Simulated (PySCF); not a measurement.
C$_{4}$H$_{4}$O$_{2}$Si (SMILES O=CC1=C[SiH2]C1=O)

Input file:

```
{"job": {"kind": "nmr", "xc": "PBE0", "basis": "pcSseg-1"}, "charge": 0, "multiplicity": 1}
O      2.745170    -0.019584     1.016169
C      2.054671     0.048411     0.031535
C      0.589313     0.011930     0.031930
C     -0.281463    -0.095692     1.065824
Si    -1.874974    -0.048134     0.017758
C     -0.315518     0.088254    -1.150562
O     -0.056367     0.192505    -2.319547
H      2.489377     0.146573    -0.981389
H     -0.000269    -0.175374     2.103594
H     -2.702448     1.140400     0.180474
H     -2.642067    -1.286617    -0.021751
```

Run with:

```sh
OMP_NUM_THREADS=1 python probes_run.py task.json out
```

Geometry: GFN2-xTB.

The calculation used PBE0/pcSseg-1, SCF density, gas phase, non-relativistic (PySCF).

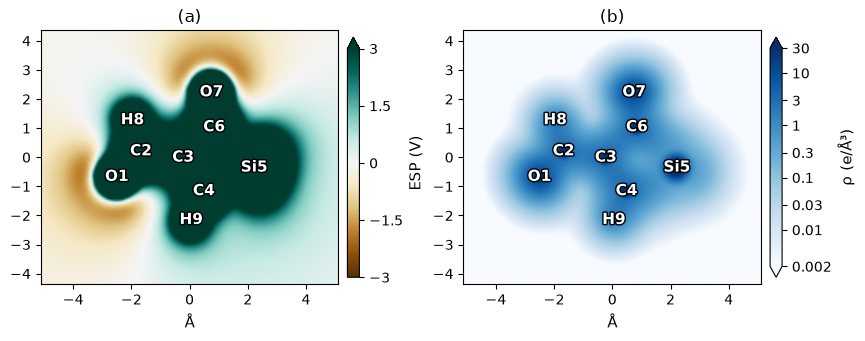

Figure 1. (a) electrostatic potential; (b) electron density on the plane of atoms C3, C2 and H8.

### What do the fields say about this system?

- The section cuts through O, C, Si and H sites.
- C–O (1.20 Å): ρ at the midpoint is about 3.3 e/Å³.
- C–C (1.36 Å): the density is about 2.2 e/Å³ at the midpoint.
- C–Si (1.91 Å): ρ at the midpoint is about 0.88 e/Å³.
- C–H (1.08 Å): ρ at the midpoint is about 2.1 e/Å³.
- C–C (1.47 Å): ρ is about 1.9 e/Å³ halfway.
- In this plane, outside the dense part of the molecule, the potential is most negative (−1.8 V) near O1.

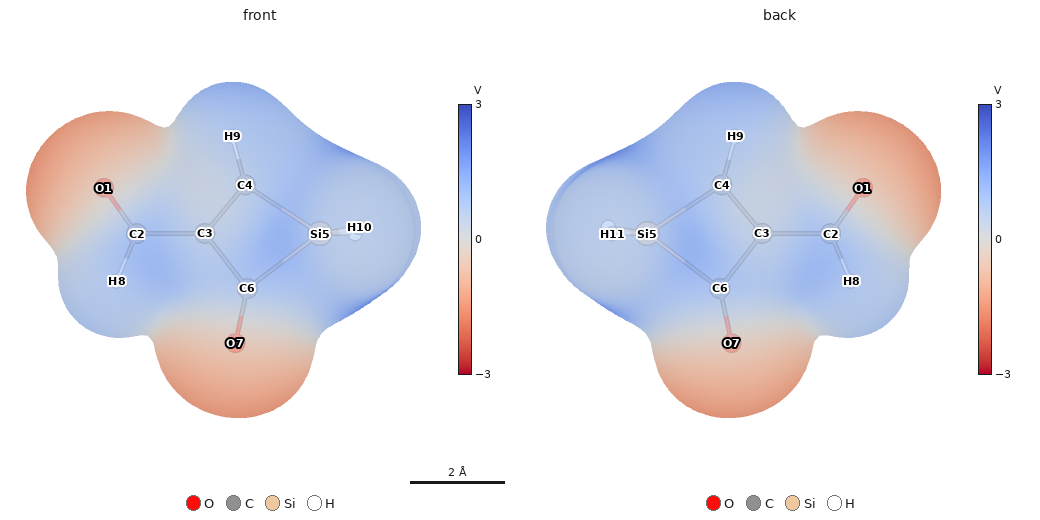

Figure 2. The molecular electrostatic potential painted on the density surface at 0.002 e/bohr³, seen from the front and from behind; red is negative and blue positive.

### Where is the surface potential most negative and most positive?

The most negative region (about −1.5 V) lies over O1 and O7, the most positive (about +2.0 V) over Si5.

Run time: the PBE0/pcSseg-1 NMR shielding run behind this (11 atoms in its input) took 20 s of wall time on one thread of Arm Neoverse V2, with a peak memory of 0.7 GiB. The host was shared with other jobs, which can slow a run.
